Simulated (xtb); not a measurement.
Optimise calculation, with input and output: CH$_{3}$ClO$_{2}$W

System: CH$_{3}$ClO$_{2}$W, multiplicity 3.
Method: GFN1-xTB, ddCOSMO solvent hexane (xtb 6.7.1).

The geometry comes from this level: GFN2-xTB.

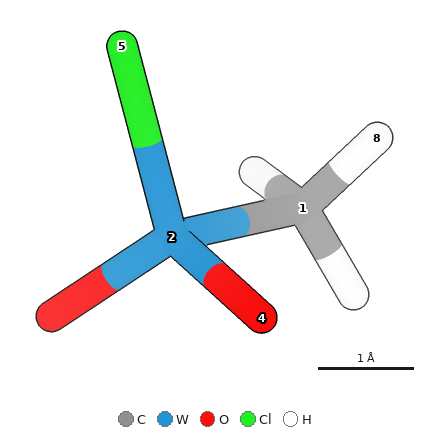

**Figure 1.** The structure as given in the input (stick view, seen at a tilt; atoms are numbered from 1 in the order of the input). Sticks mark near contacts. Bond lengths as drawn: Cl–W 2.17 Å, C–H 1.10 to 1.11 Å, C–W 2.19 Å and O–W 1.68 Å.

**Input file (mol.json)**
```
{
 "schema_name": "qcschema_molecule",
 "schema_version": 2,
 "symbols": [
  "C",
  "W",
  "O",
  "O",
  "Cl",
  "H",
  "H",
  "H"
 ],
 "geometry": [
  -1.77254421,
  -0.51013157,
  0.95325345,
  1.81716064,
  0.27009855,
  -0.94675279,
  3.9523055,
  -0.89446407,
  1.09143022,
  1.4965686,
  -1.27159671,
  -3.70091523,
  1.94103219,
  4.35833205,
  -1.34573067,
  -1.76182946,
  0.04442746,
  2.96496139,
  -2.32156634,
  -2.52098914,
  0.9273642,
  -3.35116472,
  0.52432341,
  0.05637053
 ],
 "molecular_charge": 0,
 "molecular_multiplicity": 3
}
```

**File xcontrol**
```
$opt
   hlow=0.005
$end
```

Run on 1 thread of Arm Neoverse V1, 24 GiB of memory available, shared host.

Launched with:
```bash
xtb mol.json --cma --acc 0.3 -I xcontrol --gfn 1 --cosmo hexane -o normal | tee xtb.out
```

**Log**
```
* xtb version 6.7.1
########################################################################
[ERROR] Program stopped due to fatal error
-2- reading geometry input 'mol.json' failed
-1- JSON support not enabled
########################################################################
```

**What the run reported**

```tsv
quantity	value
outcome	refused by the program
```

**What went wrong**

Settings noted for this run: method = gfn1-xtb; task = optimise; x = {"hlow": 0.005, "accuracy": 0.3}; partner = multiplicity 3; sm = ddCOSMO; solvent = hexane; opt_level = normal. The program refused the input.

Time and hardware: the xtb run behind this (8 atoms in its input) lasted 0.02 s of wall time on one thread of Arm Neoverse V1. The machine was shared with other jobs, which can slow a run.
